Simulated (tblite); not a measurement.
## C5H7ClN2: geometry relaxation (part 1 of 3)

C5H7ClN2, computed with GFN2-xTB geometry optimisation, gas phase (tblite 0.8.0).

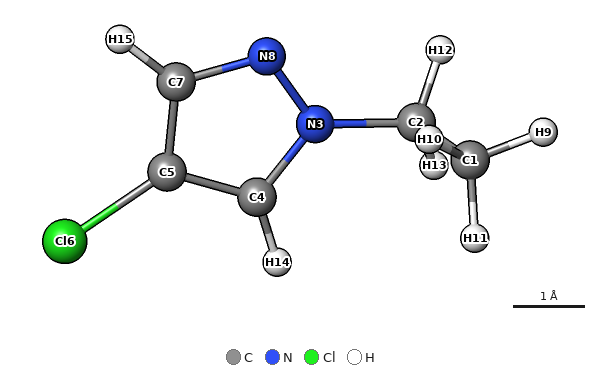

The structure as given in the input (ball-and-stick view, seen at a tilt; atoms are numbered from 1 in the order of the input). Bond lengths as drawn: C–C 1.39 to 1.50 Å, C–Cl 1.76 Å, C–H 1.08 to 1.11 Å, C–N 1.34 to 1.47 Å and N–N 1.32 Å.

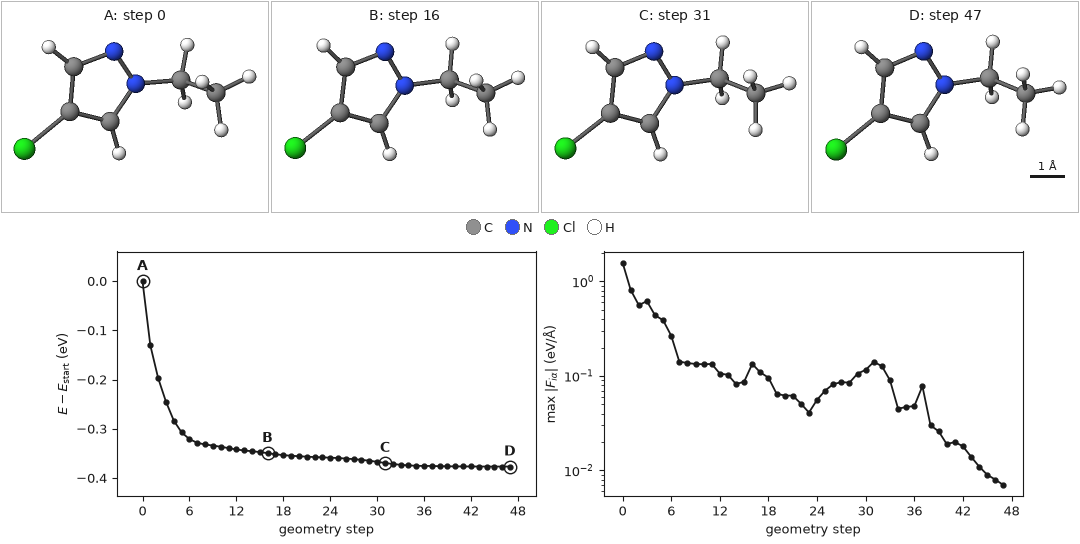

Frames of the relaxation (ball-and-stick view, seen at a tilt) above the curves, on which the letters mark them (steps are counted from 0).

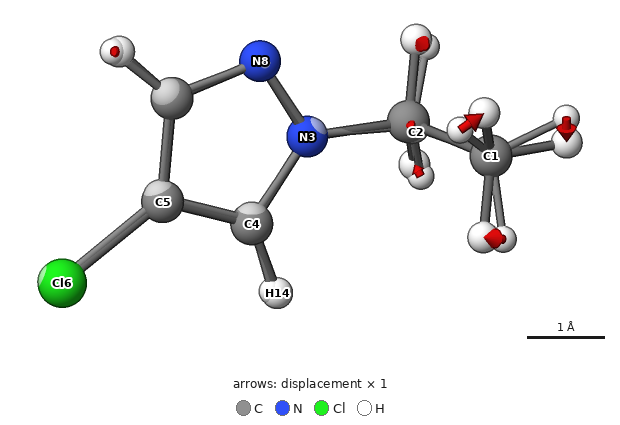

Start (faint) and end (solid) with the displacements as red arrows, at true length (ball-and-stick view, seen at a tilt). The two geometries are laid on each other by the best rigid fit. The largest move after the best rigid fit is that of H10, 0.39 Å. Largest moves by element: H 0.39 Å, C 0.09 Å, Cl 0.06 Å, N 0.05 Å. Among the contacts that change: C5–Cl6 1.756 → 1.713 Å, C2–N3 1.471 → 1.439 Å, C7–H15 1.101 → 1.070 Å, C7–N8 1.344 → 1.318 Å. Among the angles that change: C2–N3–N8 126.4° → 120.5°, N8–C7–H15 126.1° → 121.2°, N3–C2–H13 112.9° → 108.8°. Over 47 geometry steps the energy falls by 0.377 eV. Largest force component: 1.6 eV/Å at the start, 0.007 eV/Å at the end. (Atoms are counted from 1 in the order of the input.)

These pictures come from the run below.

### Input
```
{"job": {"kind": "relax", "xc": "GFN2-xTB", "basis": "xTB"}, "charge": 0, "multiplicity": 1}
C     -2.036000     0.752200     0.069400
C     -1.359300    -0.589000     0.042500
N      0.092800    -0.384700     0.153900
C      0.926600    -0.210200    -0.887100
C      2.219100    -0.043000    -0.376800
Cl     3.686800     0.211900    -1.307300
C      2.091500    -0.107100     1.002000
N      0.790500    -0.311000     1.271100
H     -3.080500     0.662700     0.436100
H     -1.406800     1.393200     0.716400
H     -2.078100     1.170400    -0.961200
H     -1.737600    -1.201800     0.883000
H     -1.649000    -1.104000    -0.882400
H      0.635500    -0.225800    -1.924300
H      2.900100    -0.005800     1.743000
```

The first line tells a small driver script what to run in tblite; the rest is the geometry in Å.

Launch command:
```bash
OMP_NUM_THREADS=1 python <driver script> task.json out
```

### The program's output
```
step      E/eV     max force
  0    -670.94125    1.614
  1    -671.07157    0.869
  2    -671.13820    0.580
  3    -671.18610    0.678
  4    -671.22451    0.498
  5    -671.24841    0.424
  6    -671.26213    0.292
  7    -671.26964    0.184
  8    -671.27304    0.141
  9    -671.27522    0.156
 10    -671.27758    0.169
 11    -671.28042    0.162
 12    -671.28318    0.124
 13    -671.28523    0.112
 14    -671.28675    0.102
 15    -671.28842    0.106
 16    -671.29060    0.137
 17    -671.29290    0.126
 18    -671.29467    0.106
 19    -671.29589    0.083
 20    -671.29689    0.082
 21    -671.29778    0.067
 22    -671.29857    0.067
 23    -671.29921    0.054
 24    -671.29983    0.057
 25    -671.30058    0.073
 26    -671.30157    0.084
 27    -671.30279    0.092
 28    -671.30422    0.112
 29    -671.30601    0.152
 30    -671.30821    0.153
 31    -671.31057    0.150
 32    -671.31267    0.132
 33    -671.31430    0.092
 34    -671.31552    0.065
 35    -671.31627    0.057
 36    -671.31664    0.065
 37    -671.31666    0.082
 38    -671.31716    0.039
 39    -671.31735    0.030
 40    -671.31755    0.022
 41    -671.31762    0.020
 42    -671.31773    0.023
 43    -671.31779    0.017
 44    -671.31783    0.012
 45    -671.31785    0.011
 46    -671.31787    0.010
 47    -671.31788    0.007
```

### Trajectory as extended XYZ (Å, eV, eV/Å), 48 frames, from step=0 to step=47
```
15
Properties=species:S:1:pos:R:3:forces:R:3 step=0 energy=-670.94125
C    -2.0360    0.7522    0.0694   -0.4510   0.9640  -0.2550
C    -1.3593   -0.5890    0.0425    0.3860  -0.5790   0.5930
N     0.0928   -0.3847    0.1539    0.6020  -0.2870  -0.9050
C     0.9266   -0.2102   -0.8871    0.7030  -0.0030  -0.7340
C     2.2191   -0.0430   -0.3768   -0.0550   0.1130  -1.0280
Cl    3.6868    0.2119   -1.3073   -0.7490  -0.1260   0.4030
C     2.0915   -0.1071    1.0020   -0.8250  -0.0920   0.2320
N     0.7905   -0.3110    1.2711    0.2960  -0.1020   1.5830
H    -3.0805    0.6627    0.4361    0.7960   0.2400  -0.1100
H    -1.4068    1.3932    0.7164   -0.8340  -0.0250  -0.3000
H    -2.0781    1.1704   -0.9612    0.0970  -0.0290   0.7950
H    -1.7376   -1.2018    0.8830    0.5800   0.1990  -0.1680
H    -1.6490   -1.1040   -0.8824    0.6200  -0.1000   0.1160
H     0.6355   -0.2258   -1.9243   -0.0920  -0.0160   0.2290
H     2.9001   -0.0058    1.7430   -1.0720  -0.1560  -0.4510
15
Properties=species:S:1:pos:R:3:forces:R:3 step=1 energy=-671.07157
C    -2.0425    0.7660    0.0658    0.0800   0.0040   0.0080
C    -1.3538   -0.5973    0.0509    0.3770   0.2010  -0.0340
N     0.1014   -0.3888    0.1410    0.3990  -0.2950   0.2290
C     0.9367   -0.2103   -0.8976    0.4490  -0.0540  -0.2730
C     2.2183   -0.0413   -0.3915   -0.1020   0.0610  -0.0880
Cl    3.6761    0.2101   -1.3016   -0.4450  -0.0690   0.2370
C     2.0797   -0.1084    1.0053   -0.5050  -0.0310  -0.2880
N     0.7947   -0.3125    1.2937   -0.1300  -0.1340   0.1090
H    -3.0692    0.6661    0.4345    0.3770   0.2160  -0.0020
H    -1.4187    1.3928    0.7121   -0.6190   0.1800  -0.1250
H    -2.0767    1.1700   -0.9499    0.0660   0.1430   0.3050
H    -1.7293   -1.1990    0.8806    0.4730   0.0110   0.1370
H    -1.6401   -1.1054   -0.8807    0.5560  -0.0940   0.1730
H     0.6342   -0.2260   -1.9210   -0.1620  -0.0220  -0.1080
H     2.8847   -0.0081    1.7365   -0.8140  -0.1160  -0.2810
15
Properties=species:S:1:pos:R:3:forces:R:3 step=2 energy=-671.13820
C    -2.0429    0.7707    0.0647    0.3100  -0.3810   0.0470
C    -1.3441   -0.5958    0.0530    0.3350   0.2950  -0.0840
N     0.1127   -0.3964    0.1415    0.0850  -0.2100   0.1040
C     0.9494   -0.2114   -0.9068   -0.2180  -0.1600   0.1010
C     2.2159   -0.0395   -0.3983    0.0220   0.0480   0.2210
Cl    3.6632    0.2080   -1.2947   -0.1320  -0.0110   0.0940
C     2.0652   -0.1095    1.0003   -0.0930   0.0170  -0.1790
N     0.7934   -0.3158    1.3035   -0.2630  -0.1490  -0.4180
H    -3.0575    0.6718    0.4340    0.0270   0.1220   0.0870
H    -1.4357    1.3965    0.7081   -0.3390   0.3610   0.0870
H    -2.0749    1.1729   -0.9397    0.0510   0.2370  -0.0400
H    -1.7166   -1.1978    0.8827    0.4400   0.0170   0.1560
H    -1.6255   -1.1079   -0.8765    0.4970  -0.0840   0.1400
H     0.6304   -0.2266   -1.9222   -0.1600  -0.0280  -0.1950
H     2.8625   -0.0112    1.7285   -0.5620  -0.0750  -0.1210
15
Properties=species:S:1:pos:R:3:forces:R:3 step=3 energy=-671.18610
C    -2.0380    0.7683    0.0642    0.2910  -0.3310   0.0340
C    -1.3302   -0.5909    0.0547    0.1920   0.1130  -0.0650
N     0.1224   -0.4059    0.1400   -0.2550  -0.1180   0.0510
C     0.9532   -0.2157   -0.9119   -0.3470  -0.1580   0.1050
C     2.2151   -0.0371   -0.4008   -0.1650  -0.0080   0.3170
Cl    3.6510    0.2063   -1.2876    0.1650   0.0470  -0.0530
C     2.0528   -0.1100    0.9950    0.0090   0.0170  -0.1740
N     0.7880   -0.3212    1.3053   -0.2390  -0.1400  -0.6190
H    -3.0480    0.6782    0.4352   -0.1340  -0.0020   0.1000
H    -1.4549    1.4064    0.7070   -0.1030   0.4260   0.2200
H    -2.0724    1.1795   -0.9325    0.0550   0.2240  -0.1940
H    -1.6981   -1.1960    0.8865    0.4120   0.0550   0.1270
H    -1.6046   -1.1114   -0.8709    0.4100  -0.0710   0.0940
H     0.6245   -0.2275   -1.9262   -0.1220  -0.0370  -0.1230
H     2.8347   -0.0151    1.7201   -0.1670  -0.0170   0.1810
15
Properties=species:S:1:pos:R:3:forces:R:3 step=4 energy=-671.22451
C    -2.0298    0.7630    0.0637    0.1330  -0.0230   0.0490
C    -1.3149   -0.5871    0.0563   -0.0540  -0.0570  -0.0270
N     0.1256   -0.4164    0.1379   -0.2700   0.0050  -0.1720
C     0.9519   -0.2220   -0.9164   -0.4010  -0.1290   0.0660
C     2.2098   -0.0352   -0.3990   -0.1610  -0.0240   0.0360
Cl    3.6435    0.2057   -1.2824    0.2650   0.0720  -0.0950
C     2.0407   -0.1104    0.9875    0.0970   0.0020   0.0600
N     0.7800   -0.3284    1.2982   -0.2000  -0.1250  -0.4390
H    -3.0413    0.6836    0.4378   -0.1240  -0.1200   0.0420
H    -1.4738    1.4227    0.7099    0.0310   0.3270   0.2140
H    -2.0691    1.1890   -0.9287    0.0710   0.1270  -0.1810
H    -1.6738   -1.1928    0.8916    0.3300   0.0550   0.1300
H    -1.5785   -1.1158   -0.8643    0.2720  -0.0860   0.0080
H     0.6173   -0.2291   -1.9309   -0.0810  -0.0470  -0.0530
H     2.8079   -0.0187    1.7169    0.0920   0.0230   0.3610
15
Properties=species:S:1:pos:R:3:forces:R:3 step=5 energy=-671.24841
C    -2.0228    0.7608    0.0644   -0.0360   0.2370   0.0430
C    -1.3061   -0.5859    0.0570   -0.2050  -0.0880   0.0090
N     0.1242   -0.4232    0.1327   -0.2170   0.0670  -0.2110
C     0.9447   -0.2284   -0.9189   -0.1530  -0.0420  -0.1080
C     2.2037   -0.0343   -0.3992   -0.1220  -0.0360  -0.1000
Cl    3.6424    0.2065   -1.2802    0.1990   0.0670  -0.0700
C     2.0338   -0.1108    0.9844    0.0180  -0.0330   0.0770
N     0.7711   -0.3357    1.2873   -0.0390  -0.0800  -0.1190
H    -3.0379    0.6849    0.4400   -0.0380  -0.1730  -0.0300
H    -1.4866    1.4390    0.7151    0.0720   0.1600   0.1340
H    -2.0654    1.1973   -0.9285    0.0850   0.0200  -0.0650
H    -1.6513   -1.1898    0.8975    0.2260   0.0300   0.1460
H    -1.5560   -1.1206   -0.8600    0.1100  -0.1100  -0.0750
H     0.6110   -0.2310   -1.9348   -0.0660  -0.0560  -0.0200
H     2.7910   -0.0208    1.7212    0.1660   0.0360   0.3890
15
Properties=species:S:1:pos:R:3:forces:R:3 step=6 energy=-671.26213
C    -2.0194    0.7636    0.0657   -0.1140   0.2670   0.0300
C    -1.3050   -0.5860    0.0572   -0.2250  -0.0300   0.0160
N     0.1195   -0.4259    0.1268   -0.0420   0.0940  -0.1540
C     0.9384   -0.2326   -0.9225    0.0390   0.0230  -0.1390
C     2.1981   -0.0345   -0.4005   -0.0160  -0.0300  -0.1600
Cl    3.6451    0.2082   -1.2801    0.0650   0.0470  -0.0100
C     2.0300   -0.1116    0.9834    0.0470  -0.0460   0.1120
N     0.7656   -0.3412    1.2788    0.0110  -0.0420   0.0750
H    -3.0367    0.6825    0.4405    0.0130  -0.1560  -0.0710
H    -1.4926    1.4509    0.7204    0.0630   0.0320   0.0590
H    -2.0617    1.2023   -0.9295    0.0850  -0.0290   0.0250
H    -1.6346   -1.1878    0.9039    0.1280   0.0140   0.1440
H    -1.5415   -1.1254   -0.8590   -0.0250  -0.1060  -0.0910
H     0.6061   -0.2332   -1.9377   -0.0690  -0.0570  -0.0590
H     2.7843   -0.0213    1.7306    0.0380   0.0190   0.2240
15
Properties=species:S:1:pos:R:3:forces:R:3 step=7 energy=-671.26964
C    -2.0192    0.7691    0.0672   -0.0900   0.1420   0.0180
C    -1.3088   -0.5858    0.0571   -0.1020   0.0280   0.0050
N     0.1161   -0.4254    0.1215    0.0360   0.0840  -0.0490
C     0.9353   -0.2345   -0.9264    0.1200   0.0560  -0.1280
C     2.1951   -0.0352   -0.4034    0.0710  -0.0240  -0.0430
Cl    3.6482    0.2100   -1.2805   -0.0230   0.0310   0.0250
C     2.0297   -0.1129    0.9849   -0.0370  -0.0630  -0.0050
N     0.7623   -0.3449    1.2743    0.0800   0.0020   0.0970
H    -3.0365    0.6781    0.4396    0.0040  -0.1030  -0.0760
H    -1.4941    1.4581    0.7246    0.0340  -0.0360   0.0150
H    -2.0581    1.2046   -0.9301    0.0710  -0.0230   0.0570
H    -1.6234   -1.1865    0.9104    0.0610   0.0240   0.1080
H    -1.5345   -1.1300   -0.8602   -0.1100  -0.0680  -0.0420
H     0.6020   -0.2355   -1.9409   -0.0600  -0.0510  -0.0760
H     2.7815   -0.0212    1.7399   -0.0550   0.0010   0.0930
15
Properties=species:S:1:pos:R:3:forces:R:3 step=8 energy=-671.27304
C    -2.0205    0.7736    0.0683   -0.0290   0.0060   0.0140
C    -1.3123   -0.5851    0.0569    0.0110   0.0400   0.0000
N     0.1148   -0.4235    0.1185    0.0660   0.0670  -0.0090
C     0.9355   -0.2343   -0.9302    0.1050   0.0560  -0.0370
C     2.1952   -0.0361   -0.4047    0.0660  -0.0240  -0.0150
Cl    3.6495    0.2115   -1.2803   -0.0360   0.0260   0.0330
C     2.0291   -0.1147    0.9852    0.0430  -0.0450   0.0000
N     0.7624   -0.3465    1.2732    0.0070   0.0120   0.0260
H    -3.0367    0.6741    0.4378   -0.0270  -0.0570  -0.0630
H    -1.4938    1.4608    0.7270    0.0080  -0.0540   0.0050
H    -2.0552    1.2054   -0.9297    0.0540   0.0050   0.0440
H    -1.6175   -1.1855    0.9153    0.0340   0.0480   0.0600
H    -1.5337   -1.1332   -0.8614   -0.1370  -0.0220   0.0250
H     0.5991   -0.2375   -1.9438   -0.0400  -0.0430  -0.0700
H     2.7797   -0.0211    1.7461   -0.1260  -0.0150  -0.0110
15
Properties=species:S:1:pos:R:3:forces:R:3 step=9 energy=-671.27522
C    -2.0217    0.7762    0.0692    0.0210  -0.0840   0.0080
C    -1.3141   -0.5841    0.0569    0.0810   0.0280  -0.0030
N     0.1151   -0.4210    0.1163    0.0480   0.0460   0.0000
C     0.9375   -0.2332   -0.9329    0.0230   0.0390  -0.0150
C     2.1962   -0.0370   -0.4060    0.0640  -0.0210   0.0470
Cl    3.6498    0.2130   -1.2797   -0.0100   0.0260   0.0210
C     2.0298   -0.1165    0.9855   -0.0200  -0.0420  -0.0530
N     0.7622   -0.3473    1.2728    0.0210   0.0280  -0.0510
H    -3.0375    0.6707    0.4356   -0.0480  -0.0260  -0.0510
H    -1.4934    1.4615    0.7287   -0.0120  -0.0540   0.0100
H    -2.0524    1.2060   -0.9288    0.0400   0.0270   0.0230
H    -1.6131   -1.1839    0.9193    0.0260   0.0700   0.0200
H    -1.5358   -1.1355   -0.8616   -0.1340   0.0140   0.0780
H     0.5967   -0.2395   -1.9468   -0.0030  -0.0320  -0.0180
H     2.7762   -0.0213    1.7496   -0.0990  -0.0190  -0.0170
15
Properties=species:S:1:pos:R:3:forces:R:3 step=10 energy=-671.27758
C    -2.0226    0.7776    0.0703    0.0520  -0.1330  -0.0020
C    -1.3142   -0.5827    0.0569    0.1140   0.0060   0.0050
N     0.1164   -0.4177    0.1137    0.0040   0.0160  -0.0160
C     0.9398   -0.2314   -0.9365   -0.0140   0.0200   0.0430
C     2.1986   -0.0385   -0.4065   -0.0010  -0.0220   0.0280
Cl    3.6500    0.2150   -1.2786    0.0370   0.0280   0.0020
C     2.0295   -0.1194    0.9847    0.0290  -0.0140  -0.0390
N     0.7628   -0.3475    1.2715   -0.0470   0.0240  -0.1070
H    -3.0391    0.6665    0.4322   -0.0490   0.0010  -0.0420
H    -1.4936    1.4612    0.7306   -0.0330  -0.0510   0.0230
H    -2.0486    1.2072   -0.9272    0.0260   0.0410   0.0040
H    -1.6077   -1.1806    0.9239    0.0250   0.0840  -0.0140
H    -1.5403   -1.1376   -0.8601   -0.1130   0.0410   0.1190
H     0.5941   -0.2423   -1.9500    0.0350  -0.0170   0.0220
H     2.7706   -0.0219    1.7532   -0.0660  -0.0250  -0.0260
15
Properties=species:S:1:pos:R:3:forces:R:3 step=11 energy=-671.28042
C    -2.0229    0.7774    0.0715    0.0580  -0.1260  -0.0170
C    -1.3124   -0.5810    0.0573    0.0880  -0.0150   0.0100
N     0.1180   -0.4133    0.1097   -0.0320  -0.0190  -0.0340
C     0.9429   -0.2286   -0.9403   -0.0880  -0.0120   0.0370
C     2.2012   -0.0407   -0.4073   -0.0150  -0.0090   0.0160
Cl    3.6508    0.2181   -1.2771    0.0800   0.0260  -0.0160
C     2.0299   -0.1232    0.9831   -0.0240   0.0060  -0.0380
N     0.7622   -0.3475    1.2683   -0.0430   0.0270  -0.1290
H    -3.0417    0.6613    0.4270   -0.0250   0.0220  -0.0380
H    -1.4947    1.4599    0.7335   -0.0570  -0.0510   0.0400
H    -2.0433    1.2095   -0.9248    0.0130   0.0420  -0.0080
H    -1.6001   -1.1748    0.9295    0.0270   0.0810  -0.0270
H    -1.5480   -1.1397   -0.8559   -0.0760   0.0500   0.1340
H     0.5915   -0.2461   -1.9536    0.0840   0.0040   0.0730
H     2.7620   -0.0233    1.7573    0.0110  -0.0270  -0.0030
15
Properties=species:S:1:pos:R:3:forces:R:3 step=12 energy=-671.28318
C    -2.0226    0.7754    0.0724    0.0340  -0.0590  -0.0290
C    -1.3092   -0.5794    0.0579    0.0200  -0.0230   0.0190
N     0.1195   -0.4090    0.1047   -0.0630  -0.0510  -0.0490
C     0.9448   -0.2260   -0.9441   -0.0550  -0.0310   0.0470
C     2.2039   -0.0432   -0.4082   -0.0560   0.0030  -0.0300
Cl    3.6530    0.2219   -1.2757    0.0970   0.0190  -0.0230
C     2.0294   -0.1271    0.9809   -0.0070   0.0380  -0.0140
N     0.7612   -0.3470    1.2632   -0.0640   0.0160  -0.0830
H    -3.0445    0.6561    0.4207    0.0120   0.0310  -0.0380
H    -1.4971    1.4573    0.7372   -0.0750  -0.0500   0.0570
H    -2.0373    1.2126   -0.9222    0.0060   0.0300  -0.0100
H    -1.5915   -1.1674    0.9351    0.0250   0.0560  -0.0100
H    -1.5575   -1.1411   -0.8491   -0.0360   0.0290   0.1060
H     0.5904   -0.2500   -1.9561    0.1050   0.0240   0.0620
H     2.7531   -0.0252    1.7615    0.0600  -0.0320  -0.0040
```

Timing: the GFN2-xTB geometry optimisation behind this (15 atoms in its input) took 0.24 s on one thread of Arm Neoverse V2, with a peak memory of 0.18 GiB. The host was shared with other jobs, which can slow a run.
